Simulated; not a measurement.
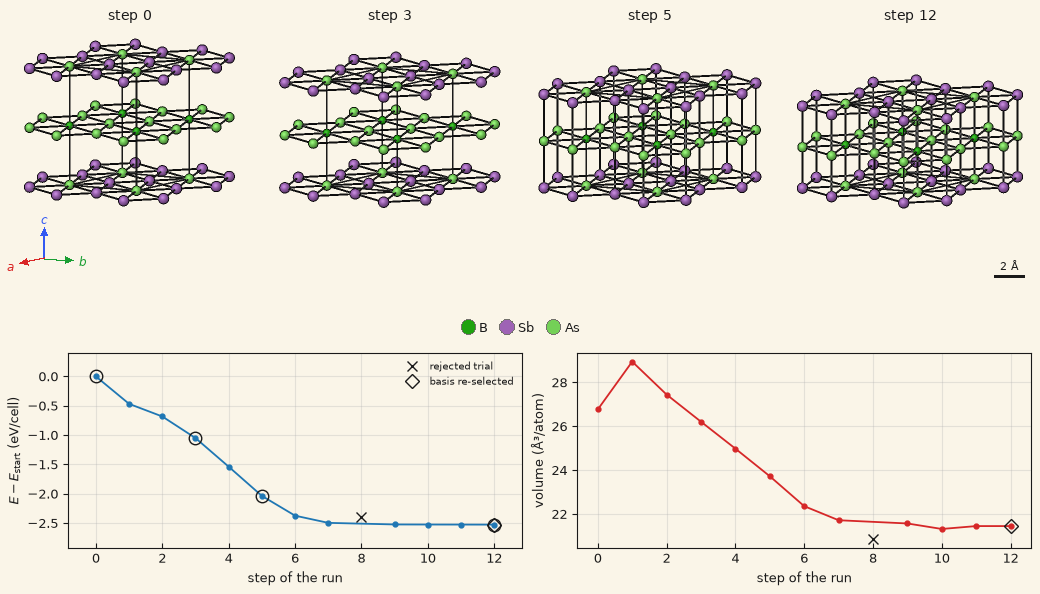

Frames of a relaxation of crystalline BSb₂As₃ (a generated structure, set up in P6/mmm) (coarse preliminary run), marked on the history of the run. A ball-and-stick model of the cell of the calculation, seen from a free direction.

The calculation used DFT PBE, scalar-relativistic, plane waves, PAW.

Input
```yaml
crystal:
  lattice:
    - [4.74199155, 0.0, 0.0]
    - [-2.37099577, 4.10668514, 0.0]
    - [0.0, 0.0, 8.24836202]
  atoms:
    - { symbol: B, position: [0.0, 0.0, 0.5] }
    - { symbol: Sb, position: [0.33333333, 0.66666667, 0.0] }
    - { symbol: Sb, position: [0.66666667, 0.33333333, 0.0] }
    - { symbol: As, position: [0.0, 0.0, 0.0] }
    - { symbol: As, position: [0.33333333, 0.66666667, 0.5] }
    - { symbol: As, position: [0.66666667, 0.33333333, 0.5] }
basis:
  ecutwfc: 420
kpoints:
  mp_grid: { grid: [6, 6, 2] }
hamiltonian:
  xc: pbe
scf:
  occupations: { method: gaussian, width: 0.1 }
  lower_state_search: "off"
output:
  forces: true
  stress: true
  eigenvalues: true
relax:
  adjacent_minimum: "off"
  f_tol: 0.04
  max_steps: 70
  cell: { stress_tol: 0.4 }
```

Command:
```bash
dft run input.yaml --threads 1 --pin off --max-ram 2560MiB --backend cpu --events-out ev --progress --plain --runs-dir out
```

What happens along the run?

Answer. Over 10 accepted moves (12 points after the start) the energy falls by 2.525 eV per cell of the calculation. All forces vanish by symmetry, so only the cell relaxes. The pressure goes from 6.57 to −0.01 GPa. The line search rejected the trial step at point 8 of the run. The SCF was repeated once at an unchanged geometry on a basis and grid sized afresh for the cell, which shifted the energy by 0.9 meV per cell of the calculation at most. The atoms keep their places relative to the cell (all moves are under 0.005 Å). The drawn cell changes as follows: a = b 4.742 → 5.106 Å (+7.7 %), c 8.248 → 5.702 Å (−30.9 %); the volume changes by −19.9 %. Near-neighbour distances that change, for instance: B1–As4 4.124 → 2.851 Å, Sb2–As5 4.124 → 2.851 Å, B1–As5 2.738 → 2.948 Å, Sb2–As4 2.738 → 2.948 Å. New bonds form: Sb2–As5 (4.12 → 2.85 Å), Sb3–As6 (4.12 → 2.85 Å). The space group stays P6/mmm (No. 191). The run took 90 s on 1 thread of Intel(R) Xeon(R) Processor @ 2.70GHz, on a shared host, peak memory 0.49 GiB. From step 0 to 3: volume −2.1 %, energy −1.049 eV per cell of the calculation. From step 3 to 5: volume −9.5 %, energy −0.986 eV per cell of the calculation. From step 5 to 12: volume −9.6 %, energy −0.490 eV per cell of the calculation.

```json
{"step": "0", "E − E(0), meV/atom": "0.00", "pressure, GPa": "6.57", "volume, Å³/atom": "26.771", "note": ""}
{"step": "1", "E − E(0), meV/atom": "-77.86", "pressure, GPa": "-1.52", "volume, Å³/atom": "28.950", "note": ""}
{"step": "2", "E − E(0), meV/atom": "-113.67", "pressure, GPa": "-1.42", "volume, Å³/atom": "27.448", "note": ""}
{"step": "3", "E − E(0), meV/atom": "-174.91", "pressure, GPa": "-1.91", "volume, Å³/atom": "26.211", "note": ""}
{"step": "4", "E − E(0), meV/atom": "-256.27", "pressure, GPa": "-2.43", "volume, Å³/atom": "24.984", "note": ""}
{"step": "5", "E − E(0), meV/atom": "-339.19", "pressure, GPa": "-2.31", "volume, Å³/atom": "23.726", "note": ""}
{"step": "6", "E − E(0), meV/atom": "-395.36", "pressure, GPa": "-0.88", "volume, Å³/atom": "22.362", "note": ""}
{"step": "7", "E − E(0), meV/atom": "-415.78", "pressure, GPa": "-0.13", "volume, Å³/atom": "21.721", "note": ""}
{"step": "8", "E − E(0), meV/atom": "-398.38", "pressure, GPa": "1.79", "volume, Å³/atom": "20.845", "note": "rejected"}
{"step": "9", "E − E(0), meV/atom": "-420.32", "pressure, GPa": "-0.27", "volume, Å³/atom": "21.573", "note": ""}
{"step": "10", "E − E(0), meV/atom": "-420.54", "pressure, GPa": "0.38", "volume, Å³/atom": "21.322", "note": ""}
{"step": "11", "E − E(0), meV/atom": "-420.65", "pressure, GPa": "-0.02", "volume, Å³/atom": "21.454", "note": ""}
{"step": "12", "E − E(0), meV/atom": "-420.79", "pressure, GPa": "-0.01", "volume, Å³/atom": "21.454", "note": "same geometry, new basis"}
```

Limits of the set-up: the k-point mesh is coarse for a cell with partly filled bands.
